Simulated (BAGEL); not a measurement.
# CrCl2O2 (SMILES [O]=[Cr](=[O])([Cl])[Cl]) at B3LYP/6-31G(d) (density fitting with qzvpp-jkfit, spherical functions)

Aim: the energy change on altering one bond length of CrCl2O2 at B3LYP/6-31G* (density fitting with qzvpp-jkfit, spherical functions), from 2 runs. 

Program for the calculation: BAGEL 1.2.2.

2 further runs of the same task are left out: 1 that didn't finish, 1 set aside as unsound or not needed. Runs told in other sessions of the task aren't counted.

**1. The system as given**

CrCl2O2: 5 atoms, total charge 0, spin state singlet. As SMILES, `[O]=[Cr](=[O])([Cl])[Cl]`. The shape is that of a PBE0-D4/def2-TZVP optimisation.

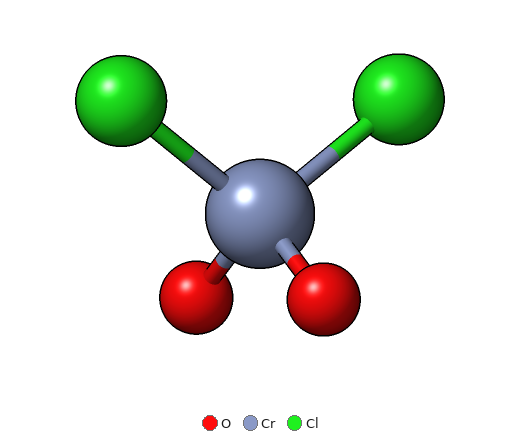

Viewed from a chosen angle; oxygen red, chromium light blue, chlorine green.

**2. A single-point energy at B3LYP/6-31G(d) (density fitting with qzvpp-jkfit, spherical functions)**

input.json reads:

```json
{ "bagel": [

{
  "title": "molecule",
  "basis": "6-31gs.json",
  "df_basis": "qzvpp-jkfit",
  "angstrom": true,
  "geometry": [
    { "atom": "O", "xyz": [    0.374570,   -0.043450,    1.565000 ] },
    { "atom": "Cr", "xyz": [    0.078670,   -0.072270,    0.057880 ] },
    { "atom": "O", "xyz": [    0.938460,   -1.162700,   -0.599050 ] },
    { "atom": "Cl", "xyz": [   -1.956170,   -0.516920,   -0.242370 ] },
    { "atom": "Cl", "xyz": [    0.564460,    1.795340,   -0.781470 ] }
  ]
},
{
  "title": "ks",
  "xc_func": "b3lyp"
},
{
  "title": "print",
  "file": "orbitals.molden",
  "orbitals": true
}

]}
```

The basis set 6-31G* is read from a file made from the Basis Set Exchange's data (not shown).

Run with:

```
$ BAGEL_NUM_THREADS=1 BAGEL input.json > input.out
```

Output:

```text
* using 1 threads per process

  ===============================================================
  ===============================================================

  *** Geometry ***

  { "atom" : "O", "xyz" : [      0.707835,     -0.082109,      2.957421 ] },
  { "atom" : "Cr", "xyz" : [      0.148665,     -0.136571,      0.109377 ] },
  { "atom" : "O", "xyz" : [      1.773432,     -2.197185,     -1.132040 ] },
  { "atom" : "Cl", "xyz" : [     -3.696626,     -0.976837,     -0.458013 ] },
  { "atom" : "Cl", "xyz" : [      1.066675,      3.392701,     -1.476764 ] },

  Number of auxiliary basis functions:      674

  Since a DF basis is specified, we compute 2- and 3-index integrals:
    o Being stored without compression. Storage requirement is 0.052 GB

  Number of basis functions:       98
  Number of electrons      :       74

    * METHOD: MOLECULE                             0.60

  *** Kohn-Sham DFT ***

    * Removing 10420 points whose weight is below 1.00e-10
    * Grid points: 64110

  === Nuclear Repulsion ===
   491.5514948779

       - DIIS with orbital gradients will be used.

  === KS iteration (b3lyp / 6-31gs.json) ===
      0      -1981.52254309          0.16381260           0.47
      1      -2017.85581613          0.16394715           0.47
      2      -1973.35895586          0.22674481           0.45
      3      -2081.04001875          0.13539284           0.46
      4      -2100.85740527          0.13143639           0.47
      5      -2110.87151592          0.07988323           0.47
      6      -2113.34994501          0.07148871           0.47
      7      -2102.08413184          0.10098814           0.47
      8      -2114.94063094          0.02345838           0.47
      9      -2115.20518114          0.01684572           0.47
     10      -2115.29094831          0.00679540           0.46
     11      -2115.31301251          0.00393911           0.45
     12      -2115.31758546          0.00163860           0.45
     13      -2115.31925440          0.00028760           0.45
     14      -2115.31930737          0.00007888           0.45
     15      -2115.31931259          0.00002449           0.45
     16      -2115.31931219          0.00003327           0.46
     17      -2115.31931284          0.00003357           0.46
     18      -2115.31931332          0.00001726           0.47
     19      -2115.31931338          0.00001353           0.46
     20      -2115.31931349          0.00000131           0.46
     21      -2115.31931348          0.00000196           0.46
     22      -2115.31931349          0.00000072           0.46
     23      -2115.31931349          0.00000066           0.46
     24      -2115.31931349          0.00000155           0.46
     25      -2115.31931349          0.00000077           0.46
     26      -2115.31931349          0.00000011           0.47
     27      -2115.31931349          0.00000007           0.47
     28      -2115.31931349          0.00000007           0.46
     29      -2115.31931349          0.00000004           0.46
     30      -2115.31931349          0.00000004           0.46
     31      -2115.31931349          0.00000003           0.47
     32      -2115.31931349          0.00000001           0.46
     33      -2115.31931349          0.00000001           0.46
    * SCF iteration converged.

    * Permanent dipole moment:
           (    0.088640,    -0.081423,     0.065185) a.u.

    * METHOD: KS                                  16.04

    * METHOD: PRINT                                0.02

  ===============================================================
```

It took 17 s on 1 thread of Arm Neoverse V1, shared host; peak memory 0.38 GiB.

**3. The distorted shape at the same level**

input.json reads:

```json
{ "bagel" : [

{
  "title" : "molecule",
  "basis" : "6-31gs.json",
  "df_basis" : "qzvpp-jkfit",
  "angstrom" : true,
  "geometry" : [
    { "atom" : "O", "xyz" : [    0.301690,   -0.323635,    1.690922 ] },
    { "atom" : "Cr", "xyz" : [    0.005790,   -0.352455,    0.183802 ] },
    { "atom" : "O", "xyz" : [    0.865580,   -1.442885,   -0.473128 ] },
    { "atom" : "Cl", "xyz" : [   -2.029050,   -0.797105,   -0.116448 ] },
    { "atom" : "Cl", "xyz" : [    0.564460,    1.795340,   -0.781470 ] }
  ]
},
{ "title" : "ks", "xc_func" : "b3lyp" },
{ "title" : "print", "file" : "orbitals.molden", "orbitals" : true }

]}
```

The basis set 6-31G* is read from a file made from the Basis Set Exchange's data (not shown).

Run with:

```
$ BAGEL_NUM_THREADS=1 BAGEL input.json > input.out
```

Output:

```text
* using 1 threads per process

  ===============================================================
  ===============================================================

  *** Geometry ***

  { "atom" : "O", "xyz" : [      0.570111,     -0.611582,      3.195379 ] },
  { "atom" : "Cr", "xyz" : [      0.010942,     -0.666043,      0.347335 ] },
  { "atom" : "O", "xyz" : [      1.635709,     -2.726657,     -0.894082 ] },
  { "atom" : "Cl", "xyz" : [     -3.834349,     -1.506310,     -0.220055 ] },
  { "atom" : "Cl", "xyz" : [      1.066675,      3.392701,     -1.476764 ] },

  Number of auxiliary basis functions:      674

  Since a DF basis is specified, we compute 2- and 3-index integrals:
    o Being stored without compression. Storage requirement is 0.052 GB

  Number of basis functions:       98
  Number of electrons      :       74

    * METHOD: MOLECULE                             0.61

  *** Kohn-Sham DFT ***

    * Removing 10074 points whose weight is below 1.00e-10
    * Grid points: 64456

  === Nuclear Repulsion ===
   470.9137860666

       - DIIS with orbital gradients will be used.

  === KS iteration (b3lyp / 6-31gs.json) ===
      0      -1980.93951506          0.16212288           0.47
      1      -2008.60088517          0.16374992           0.47
      2      -1974.85712394          0.23607430           0.46
      3      -2075.65575066          0.13492182           0.47
      4      -2103.47996417          0.12769538           0.45
      5      -2101.80986343          0.11330408           0.47
      6      -2106.69359991          0.09307742           0.47
      7      -2054.57103494          0.21774328           0.46
      8      -2110.16572746          0.06561800           0.46
      9      -2105.09635165          0.12288260           0.47
     10      -2102.09074549          0.13786913           0.47
     11      -2107.44648527          0.12443193           0.47
     12      -2100.63982063          0.12163650           0.47
     13      -2101.93768869          0.12465371           0.47
     14      -2061.67415972          0.20822789           0.47
     15      -2112.39027165          0.05326039           0.46
     16      -2112.72724419          0.06722439           0.45
     17      -2113.53974553          0.06442805           0.46
     18      -2114.00163452          0.05561042           0.45
     19      -2113.75929904          0.06039732           0.46
     20      -2113.35712005          0.06098095           0.46
     21      -2113.39017830          0.05177257           0.47
     22      -2112.62843701          0.07683002           0.46
     23      -2113.02311424          0.07907277           0.47
     24      -2112.92507253          0.08008963           0.45
     25      -2111.62525051          0.09740655           0.45
     26      -2111.35946067          0.10015061           0.46
     27      -2114.04381650          0.04366907           0.45
     28      -2113.29941698          0.06958890           0.46
     29      -2112.82942263          0.07893810           0.46
     30      -2113.84960744          0.05830107           0.47
     31      -2114.78832814          0.03680477           0.46
     32      -2114.63791917          0.03909783           0.46
     33      -2115.27058047          0.00632109           0.46
     34      -2115.28410413          0.00455763           0.47
     35      -2115.30213151          0.00119548           0.46
     36      -2115.30265999          0.00053088           0.47
     37      -2115.30285964          0.00012481           0.47
     38      -2115.30285153          0.00015471           0.46
     39      -2115.30287324          0.00001319           0.46
     40      -2115.30287352          0.00000897           0.47
     41      -2115.30287365          0.00000261           0.47
     42      -2115.30287364          0.00000443           0.47
     43      -2115.30287365          0.00000158           0.47
     44      -2115.30287365          0.00000082           0.47
     45      -2115.30287365          0.00000027           0.47
     46      -2115.30287365          0.00000024           0.46
     47      -2115.30287365          0.00000011           0.47
     48      -2115.30287365          0.00000002           0.46
     49      -2115.30287365          0.00000002           0.46
     50      -2115.30287365          0.00000002           0.47
     51      -2115.30287365          0.00000002           0.47
     52      -2115.30287365          0.00000000           0.46
    * SCF iteration converged.

    * Permanent dipole moment:
           (    0.272499,     0.415810,    -0.144078) a.u.

    * METHOD: KS                                  24.90

    * METHOD: PRINT                                0.02

  ===============================================================
```

Wall time 26 s (1 thread of Arm Neoverse V1, shared host); peak memory 0.38 GiB.

**4. Summary of results**

At B3LYP/6-31G* (density fitting with qzvpp-jkfit, spherical functions):

| quantity | value |
| --- | --- |
| first shape: total energy | -2115.31931 Eh |
| first shape: dipole moment | 0.35 D |
| first shape: HOMO energy | -9.52 eV |
| first shape: LUMO energy | -5.28 eV |
| first shape: HOMO–LUMO gap | 4.24 eV |
| distorted shape: total energy | -2115.30287 Eh |
| distorted shape: dipole moment | 1.32 D |
| distorted shape: HOMO energy | -9.04 eV |
| distorted shape: LUMO energy | -5.75 eV |
| distorted shape: HOMO–LUMO gap | 3.29 eV |
| energy change with the Cr2–Cl5 bond stretched from 2.104 to 2.420 Å | 0.447 eV |

With the Cr2–Cl5 bond stretched from 2.104 to 2.420 Å the energy rises by 0.45 eV (43.2 kJ/mol). The first shape isn't relaxed at this level, so the change isn't measured from a minimum.
